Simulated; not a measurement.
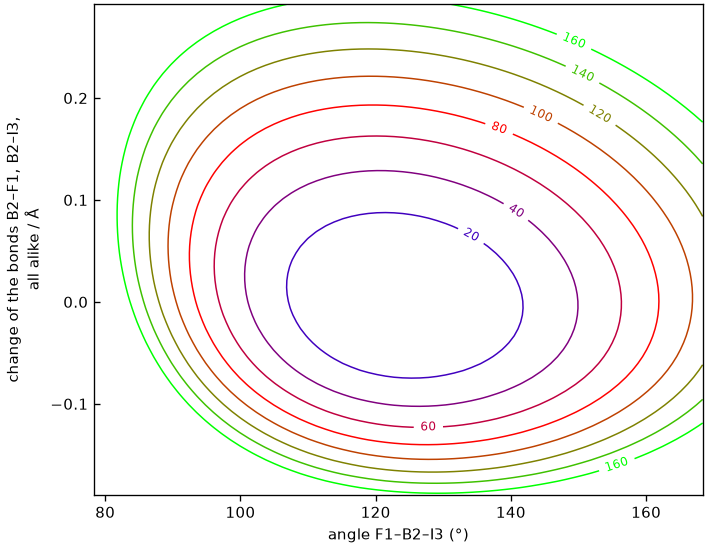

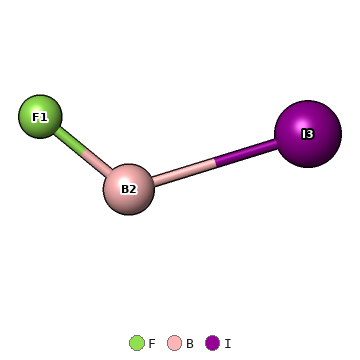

Energy landscape of BFI, SMILES F[B]I, spin multiplicity 2. 
- Coordinates scanned: (1) angle F1–B2–I3; (2) change of the bonds B2–F1, B2–I3, all alike.
- Nothing is relaxed (all other coordinates rigid).
- Grid: 9 × 9 points.
- Points are written as (first, second).
- Energies are in kJ/mol, from the relaxed molecule at the same level.
- The calculation used UKS r2SCAN-D4/def2-TZVP.

Drawn: contour lines labelled in kJ/mol (none above 160). Between grid points the surface is interpolated. The second picture is the structure at the lowest point.

> Describe this landscape.

The lowest grid point is at (123.4°, −0.009 Å), 0.26 kJ/mol from the relaxed molecule at the same level. No other kind of well shows on this grid. The highest grid point, (78.4°, −0.189 Å), lies 543 kJ/mol above the lowest. Round the minimum the two coordinates are weakly coupled (coupling 0.12 in units of the two stiffnesses).

Grid values (kJ/mol):

| second ↓, first → | 78.4 | 89.6 | 100.9 | 112.1 | 123.4 | 134.6 | 145.9 | 157.1 | 168.4 |
| --- | --- | --- | --- | --- | --- | --- | --- | --- | --- |
| 0.292 | 251 | 198 | 168 | 156 | 155 | 164 | 180 | 203 | 228 |
| 0.232 | 224 | 160 | 125 | 110 | 109 | 118 | 136 | 161 | 191 |
| 0.172 | 203 | 128 | 87 | 69 | 66 | 76 | 95 | 124 | 158 |
| 0.112 | 194 | 106 | 58 | 36 | 31 | 41 | 61 | 92 | 130 |
| 0.052 | 200 | 98 | 41 | 14 | 8 | 16 | 38 | 70 | 112 |
| −0.009 | 229 | 110 | 43 | 10 | 0 | 8 | 29 | 63 | 107 |
| −0.069 | 288 | 150 | 71 | 31 | 17 | 23 | 44 | 78 | 123 |
| −0.129 | 388 | 229 | 135 | 86 | 68 | 71 | 91 | 125 | 171 |
| −0.189 | 543 | 360 | 251 | 191 | 166 | 165 | 183 | 216 | 262 |

Time for the 81 points that were run: 15 min on 1 thread of Arm Neoverse V1 (shared host).
